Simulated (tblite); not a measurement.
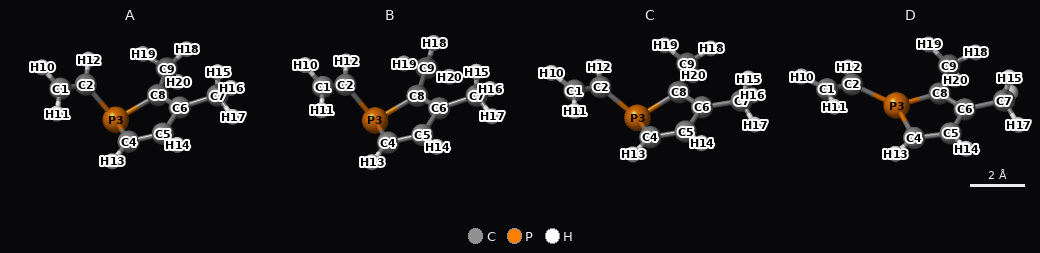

4 geometries from one relaxation of C$_{8}$H$_{11}$P, in shuffled order. The picture is a ball-and-stick view, seen from a free direction.

Computed with tblite 0.8.0, GFN2-xTB geometry optimisation, gas phase. 

Question: Order the frames from highest to lowest energy.

Answer: D, C, A, B. They are steps 0, 23, 72, 126, at +44.3 kcal/mol, +3.06 kcal/mol, +0.41 kcal/mol relative to the last. H10 moves most after the best rigid fit: 1.13 Å. Largest moves by element: H 1.13 Å, P 0.71 Å, C 0.65 Å. Some distances before and after: P3–C4 1.961 → 1.801 Å, P3–C8 1.672 → 1.819 Å, C5–C6 1.351 → 1.445 Å, C9–H18 1.133 → 1.091 Å. Bond angles that change, for instance: C2–P3–C8 138.3° → 99.0°, C2–P3–C4 126.5° → 103.7°, P3–C8–C6 118.9° → 110.6°. Among other motions, torsion angles change about C8–C9 by about 35°. The energy falls by 44.3 kcal/mol in 126 geometry steps.
